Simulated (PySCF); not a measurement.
Spin–spin coupling calculation of C₅H₁₃PSi

System: C₅H₁₃PSi.
Method: LDA/ANO-RCC-VDZP indirect spin-spin coupling, non-relativistic, gas phase (PySCF 2.14.0).

The geometry comes from this level: GFN2-xTB. It belongs to a series of runs on one base structure; here: LDA/ANO-RCC-VDZP; level_shift 0.2. Figures and captions count atoms from 1; the log counts them from 0 in places.

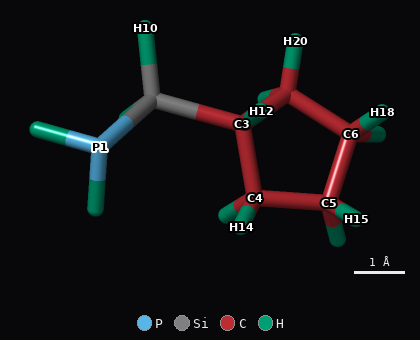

**Figure 1.** The structure as given in the input (stick view, seen at a tilt; atoms are numbered from 1 in the order of the input).

The input
```
{"job": {"kind": "j", "xc": "LDA", "basis": "ANO-RCC-VDZP", "scf": {"level_shift": 0.2}}, "charge": 0, "multiplicity": 1}
P      3.326047    -0.485956    -0.969638
Si     1.910897     0.563819     0.417280
C      0.174257     0.408183    -0.339403
C     -0.362258    -1.024745    -0.390492
C     -1.879044    -0.871645    -0.582120
C     -2.215025     0.572025    -0.162994
C     -0.922908     1.133030     0.435268
H      4.412774    -0.393365    -0.121131
H      3.020153    -1.761488    -0.532235
H      2.326270     1.969532     0.492059
H      1.906708     0.008138     1.779818
H      0.185887     0.804058    -1.361358
H     -0.159308    -1.528229     0.557211
H      0.099057    -1.609344    -1.186565
H     -2.154159    -1.039659    -1.623229
H     -2.421375    -1.597340     0.023069
H     -3.041487     0.609538     0.545382
H     -2.498291     1.159092    -1.037284
H     -0.857291     0.879079     1.494603
H     -0.856052     2.215955     0.341752
```

The first line tells a small driver script what to run in PySCF; the rest is the geometry in Å.

Launched with:
```bash
OMP_NUM_THREADS=1 python <driver script> task.json out
```

Log
```
final grid: 149728 points
cycle   1  E = -824.5821120574  dE =  3.611e-01  |g| = 4.213e-01  |ddm| = 5.892e+00
cycle   2  E = -824.5833435386  dE = -1.231e-03  |g| = 4.570e-01  |ddm| = 9.257e-01
cycle   3  E = -824.6331180074  dE = -4.977e-02  |g| = 1.003e-01  |ddm| = 2.725e-01
cycle   4  E = -824.6361075505  dE = -2.990e-03  |g| = 2.300e-02  |ddm| = 1.075e-01
cycle   5  E = -824.6362619007  dE = -1.544e-04  |g| = 4.357e-03  |ddm| = 3.795e-02
cycle   6  E = -824.6362672281  dE = -5.327e-06  |g| = 1.905e-03  |ddm| = 1.026e-02
cycle   7  E = -824.6362681305  dE = -9.024e-07  |g| = 6.528e-04  |ddm| = 2.481e-03
cycle   8  E = -824.6362682503  dE = -1.198e-07  |g| = 1.426e-04  |ddm| = 8.251e-04
cycle   9  E = -824.6362682573  dE = -7.009e-09  |g| = 3.554e-05  |ddm| = 2.710e-04
cycle  10  E = -824.6362682578  dE = -5.216e-10  |g| = 1.167e-05  |ddm| = 9.435e-05
level shift removed, Fock matrix diagonalised once more
converged SCF energy = -824.6362682578

Indirect spin-spin couplings (Hz)
  i      j    bonds     total        FC       PSO       DSO        SD
  0 P    1 Si   1     64.955    64.182     8.064    -0.072    -7.220
  0 P    2 C    2     23.163    23.305    -0.181     0.025     0.014
  0 P    3 C    3     -1.733    -1.714    -0.018     0.028    -0.029
  0 P    4 C    4     -0.477    -0.489     0.068    -0.045    -0.011
  0 P    5 C    4      2.070     2.186    -0.012    -0.061    -0.042
  0 P    6 C    3      5.321     5.511    -0.192    -0.071     0.073
  0 P    7 H    1    216.861   210.682     4.849     0.428     0.902
  0 P    8 H    1    221.237   215.438     4.416     0.466     0.918
  0 P    9 H    2     31.017    31.272    -0.030    -0.260     0.035
  0 P   10 H    2     -4.907    -3.861    -0.497    -0.363    -0.187
  0 P   11 H    3      1.337     1.063     0.200     0.136    -0.061
  0 P   12 H    4     -0.716    -0.739     0.130    -0.012    -0.095
  0 P   13 H    4      0.191    -0.215     0.243     0.312    -0.149
  0 P   16 H    5      2.125     2.191     0.242    -0.312     0.004
  0 P   17 H    5     -0.201    -0.159     0.191    -0.200    -0.033
  0 P   18 H    4     -0.791    -0.649     0.129    -0.313     0.043
  0 P   19 H    4     -0.278    -0.151     0.105    -0.280     0.047
  1 Si   2 C    1    -55.934   -56.427     1.811    -0.131    -1.188
  1 Si   3 C    2     -2.113    -2.290     0.137    -0.023     0.064
  1 Si   4 C    3    -11.825   -11.759    -0.052     0.034    -0.047
  1 Si   5 C    3    -12.624   -12.543    -0.070     0.034    -0.046
  1 Si   6 C    2     -1.957    -2.127     0.123    -0.021     0.068
  1 Si   7 H    2      6.264     6.248     0.073     0.012    -0.069
  1 Si   8 H    2      6.753     6.709     0.104     0.007    -0.068
  1 Si   9 H    1   -252.430  -252.587     0.892    -0.315    -0.420
  1 Si  10 H    1   -254.130  -254.248     0.863    -0.326    -0.419
  1 Si  11 H    2      3.077     2.889     0.328    -0.001    -0.139
  1 Si  12 H    3     -6.887    -6.926     0.133    -0.131     0.037
  1 Si  13 H    3      0.398     0.310     0.058     0.004     0.026
  1 Si  14 H    4      0.737     0.762    -0.142     0.172    -0.054
  1 Si  15 H    4     -0.281    -0.300    -0.128     0.159    -0.013
  1 Si  16 H    4     -0.917    -0.943    -0.136     0.175    -0.013
  1 Si  17 H    4      0.742     0.769    -0.121     0.153    -0.060
  1 Si  18 H    3     -5.805    -5.892     0.155    -0.108     0.041
  1 Si  19 H    3      0.213     0.092     0.092    -0.008     0.037
  2 C    3 C    1     60.660    60.826    -0.446     0.280         -
  2 C    4 C    2      2.294     2.412    -0.172     0.054         -
  2 C    5 C    2      2.226     2.373    -0.205     0.059         -
  2 C    6 C    1     62.167    62.394    -0.504     0.277         -
  2 C    7 H    3      6.028     6.337     0.005    -0.314         -
  2 C    8 H    3     -0.463    -0.455    -0.061     0.053         -
  2 C    9 H    2      3.945     4.136    -0.116    -0.075         -
  2 C   10 H    2      4.552     4.704    -0.095    -0.057         -
  2 C   11 H    1     84.137    81.709     1.156     1.272         -
  2 C   12 H    2     -1.924    -2.049     0.039     0.086         -
  2 C   13 H    2     -0.121    -0.230     0.075     0.033         -
  2 C   14 H    3     -0.064    -0.056     0.101    -0.109         -
  2 C   15 H    3      4.662     4.723     0.270    -0.331         -
  2 C   16 H    3      7.588     7.667     0.294    -0.373         -
  2 C   17 H    3     -0.152    -0.178     0.028    -0.002         -
  2 C   18 H    2     -1.892    -2.010     0.050     0.068         -
  2 C   19 H    2      0.684     0.604     0.081    -0.001         -
  3 C    4 C    1     71.273    71.133    -0.097     0.236         -
  3 C    5 C    2      3.400     3.494    -0.127     0.033         -
  3 C    6 C    2      2.163     2.287    -0.182     0.058         -
  3 C    7 H    4     -0.192    -0.032     0.060    -0.220         -
  3 C    8 H    4      0.608     0.466    -0.118     0.260         -
  3 C    9 H    3      5.529     5.780     0.095    -0.346         -
  3 C   10 H    3      1.314     1.293    -0.049     0.071         -
  3 C   11 H    2     -2.863    -2.945     0.011     0.070         -
  3 C   12 H    1     83.405    81.408     0.948     1.049         -
  3 C   13 H    1     86.678    84.702     0.970     1.006         -
  3 C   14 H    2     -1.240    -1.261     0.089    -0.069         -
  3 C   15 H    2     -0.559    -0.601     0.118    -0.077         -
  3 C   16 H    3      3.994     4.089     0.229    -0.324         -
  3 C   17 H    3      0.341     0.391     0.192    -0.242         -
  3 C   18 H    3      1.081     1.054    -0.049     0.075         -
  3 C   19 H    3      9.117     9.223     0.315    -0.421         -
  4 C    5 C    1     70.569    70.295     0.049     0.225         -
  4 C    6 C    2      3.015     3.131    -0.151     0.034         -
  4 C    9 H    4      1.025     1.134     0.145    -0.253         -
  4 C   10 H    4     -0.248    -0.219     0.101    -0.129         -
  4 C   11 H    3      1.498     1.462    -0.015     0.051         -
  4 C   12 H    2     -1.822    -1.849     0.068    -0.041         -
  4 C   13 H    2      0.985     0.934     0.147    -0.096         -
  4 C   14 H    1     80.849    78.902     1.046     0.901         -
  4 C   15 H    1     81.377    79.431     1.053     0.893         -
  4 C   16 H    2      0.324     0.294     0.160    -0.130         -
  4 C   17 H    2     -2.090    -2.103     0.103    -0.090         -
  4 C   18 H    3      0.482     0.490     0.069    -0.077         -
  4 C   19 H    3      8.092     8.200     0.304    -0.412         -
  5 C    6 C    1     69.372    69.443    -0.305     0.234         -
  5 C    7 H    5      0.421     0.527     0.111    -0.217         -
  5 C    9 H    4     -0.333    -0.281     0.125    -0.178         -
  5 C   10 H    4     -0.215    -0.181     0.113    -0.147         -
  5 C   11 H    3      1.924     1.882    -0.059     0.102         -
  5 C   12 H    3     -0.096    -0.073     0.140    -0.164         -
  5 C   13 H    3      6.023     6.119     0.268    -0.364         -
  5 C   14 H    2     -1.513    -1.536     0.124    -0.100         -
  5 C   15 H    2     -0.684    -0.699     0.131    -0.115         -
  5 C   16 H    1     82.361    80.429     1.043     0.889         -
  5 C   17 H    1     80.115    78.170     1.027     0.918         -
  5 C   18 H    2     -1.830    -1.834     0.062    -0.059         -
  5 C   19 H    2      1.170     1.158     0.133    -0.121         -
  6 C    7 H    4      0.230     0.379     0.083    -0.232         -
  6 C    8 H    4     -0.325    -0.244     0.073    -0.154         -
  6 C    9 H    3      0.670     0.649    -0.032     0.053         -
  6 C   10 H    3      1.007     0.997    -0.045     0.055         -
  6 C   11 H    2     -2.579    -2.654     0.020     0.055         -
  6 C   12 H    3      0.368     0.349    -0.020     0.040         -
  6 C   13 H    3      8.219     8.315     0.311    -0.408         -
  6 C   14 H    3      2.651     2.732     0.253    -0.334         -
  6 C   15 H    3      1.056     1.135     0.161    -0.240         -
  6 C   16 H    2      0.150     0.126     0.131    -0.107         -
  6 C   17 H    2     -2.148    -2.145     0.058    -0.060         -
  6 C   18 H    1     83.201    81.223     0.942     1.036         -
  6 C   19 H    1     85.289    83.355     0.960     0.973         -
  7 H    8 H    2    -11.182   -11.341     0.966    -0.807         -
  7 H    9 H    3      0.207     0.240     0.065    -0.099         -
  7 H   10 H    3      1.415     1.299    -0.040     0.156         -
  7 H   11 H    4     -1.304    -0.370     0.387    -1.322         -
  7 H   12 H    5     -0.466    -0.028     0.150    -0.589         -
  7 H   13 H    5     -0.596     0.126     0.227    -0.949         -
  7 H   14 H    6     -0.396     0.034     0.416    -0.846         -
  7 H   15 H    6     -0.371    -0.014     0.425    -0.782         -
  7 H   17 H    6     -0.419    -0.022     0.416    -0.813         -
  7 H   18 H    5     -0.555    -0.108     0.268    -0.714         -
  7 H   19 H    5     -0.521    -0.047     0.345    -0.819         -
  8 H    9 H    3      9.025    10.557     0.576    -2.109         -
  8 H   10 H    3      4.075     3.834    -0.127     0.367         -
  8 H   11 H    4     -0.204     0.053     0.177    -0.435         -
  8 H   12 H    5      0.501    -0.108    -0.596     1.205         -
  8 H   13 H    5      0.815     0.013    -0.947     1.749         -
  8 H   17 H    6     -0.158     0.011     0.424    -0.594         -
  8 H   19 H    5     -0.336     0.069     0.508    -0.913         -
  9 H   10 H    2      2.944     4.170     0.436    -1.661         -
  9 H   11 H    3     -0.217    -0.126     0.027    -0.117         -
  9 H   12 H    4     -0.655     0.287     0.457    -1.398         -
  9 H   13 H    4     -1.192    -0.365     0.563    -1.389         -
  9 H   14 H    5     -0.266     0.100     0.590    -0.955         -
  9 H   15 H    5     -0.213     0.203     0.652    -1.068         -
  9 H   16 H    5     -0.226    -0.002     0.575    -0.799         -
  9 H   18 H    4     -0.319    -0.243     0.001    -0.077         -
 10 H   11 H    3      4.623     5.838     0.932    -2.148         -
 10 H   12 H    4      0.222    -0.457    -0.890     1.568         -
 10 H   13 H    4     -0.351    -0.118     0.368    -0.601         -
 10 H   14 H    5     -0.151     0.132     0.707    -0.989         -
 10 H   19 H    4     -0.342    -0.110     0.344    -0.575         -
 11 H   12 H    3      9.696    10.216     1.866    -2.386         -
 11 H   13 H    3      4.760     4.326    -0.080     0.514         -
 11 H   15 H    4     -0.890    -0.515     1.385    -1.760         -
 11 H   16 H    4     -0.714    -0.350     1.332    -1.696         -
 11 H   18 H    3      9.768    10.325     1.912    -2.468         -
 11 H   19 H    3      3.727     3.390     0.044     0.293         -
 12 H   13 H    2    -11.027   -11.068     1.767    -1.726         -
 12 H   14 H    3      6.558     7.120     1.694    -2.257         -
 12 H   15 H    3      8.705     8.329    -0.294     0.670         -
 12 H   16 H    4     -0.401    -0.249     0.629    -0.781         -
 12 H   17 H    4     -0.823    -0.395     1.469    -1.897         -
 12 H   19 H    4     -0.742    -0.359     1.298    -1.681         -
 13 H   14 H    3      7.226     6.898    -0.179     0.506         -
 13 H   15 H    3      0.283     0.576     1.077    -1.370         -
 13 H   16 H    4     -0.922    -0.502     1.450    -1.870         -
 13 H   17 H    4     -0.424    -0.193     0.893    -1.124         -
 13 H   18 H    4     -0.708    -0.333     1.313    -1.688         -
 13 H   19 H    4      0.818     1.204     1.417    -1.803         -
 14 H   15 H    2    -11.860   -11.645     1.924    -2.140         -
 14 H   16 H    3      1.497     1.962     1.320    -1.785         -
 14 H   17 H    3     10.197     9.862    -0.318     0.653         -
 14 H   18 H    4     -0.993    -0.558     1.457    -1.892         -
 14 H   19 H    4     -0.225     0.103     1.168    -1.496         -
 15 H   16 H    3      8.023     7.761    -0.172     0.434         -
 15 H   17 H    3      4.508     5.087     1.588    -2.166         -
 15 H   18 H    4     -0.222    -0.213     0.212    -0.221         -
 15 H   19 H    4     -1.022    -0.592     1.420    -1.850         -
 16 H   17 H    2    -11.568   -11.343     1.925    -2.150         -
 16 H   18 H    3      6.350     6.103    -0.067     0.314         -
 16 H   19 H    3     -0.298    -0.072     0.888    -1.114         -
 17 H   18 H    3      8.519     9.160     1.858    -2.499         -
 17 H   19 H    3      5.760     5.521    -0.049     0.288         -
 18 H   19 H    2    -11.091   -11.045     1.831    -1.877         -
```

Results in brief

```json
{"quantity": "outcome", "value": "converged"}
{"quantity": "total energy", "value": "−824.636268 hartree"}
{"quantity": "HOMO", "value": "−6.25 eV"}
{"quantity": "LUMO", "value": "−0.63 eV"}
{"quantity": "dipole moment", "value": "1.15 D"}
{"quantity": "hardware", "value": "1 CPU thread, shared host"}
{"quantity": "wall time", "value": "96 s"}
{"quantity": "peak memory", "value": "0.66 GiB"}
```

Settings noted for this run: LDA/ANO-RCC-VDZP; level_shift 0.2.

Hardware used: one thread of AMD EPYC 7R43. The machine was shared with other jobs.
